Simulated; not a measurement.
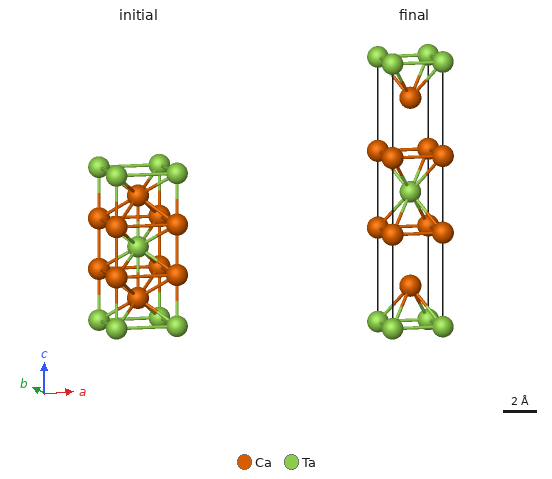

The structure of crystalline Ca₂Ta (built on the MoSi2 (C11b)_139 type) (coarse preliminary run) before (left) and after (right) a relaxation, at one scale.

Style: ball-and-stick. Shown: the conventional cell (2 times the calculation's cell), slightly off an axis. Lengths and directions refer to the drawn axes.

Case: MoSi2 (C11b) type (I4/mmm, No. 139).

Computed with DFT PBE, scalar-relativistic, plane waves, PAW. Settings: plane-wave cutoff 420 eV; k-point mesh 6 × 6 × 6; occupations gaussian; smearing width 0.1 eV; no spin polarisation; cell and atoms relaxed; force threshold 0.04 eV/Å; at most 70 steps.

Question: Describe what moved and what it gained.

Answer: Over 17 accepted moves (20 points after the start) the energy falls by 537 meV per atom. The largest force component goes from 0.12 to 0.0052 eV/Å. Pressure: 9.68 GPa at the start and 0.19 GPa at the end. The SCF was repeated 3 times at an unchanged geometry on a basis and grid sized afresh for the cell, which shifted the energy by 56.5 meV per atom at most. The largest moves relative to the cell, 0.33 Å, are those of Ca atoms. Ta stays in place. The drawn cell changes as follows: a = b 3.859 → 3.207 Å (−16.9 %), c 9.468 → 16.391 Å (+73.1 %); the volume changes by +19.6 %. Some distances before and after: Ca–Ta 3.172 → 5.820 Å, Ca–Ca 3.124 → 4.752 Å, Ca–Ca 3.168 → 4.123 Å, Ca–Ca 3.859 → 3.207 Å. Near contacts open: Ca–Ca (3.12 → 4.75 Å), Ca–Ca (3.17 → 4.12 Å), Ca–Ta (3.17 → 5.82 Å). The space group stays I4/mmm (No. 139). The run took 58 s on 1 thread of Arm Neoverse V1, on a shared host, peak memory 0.36 GiB.
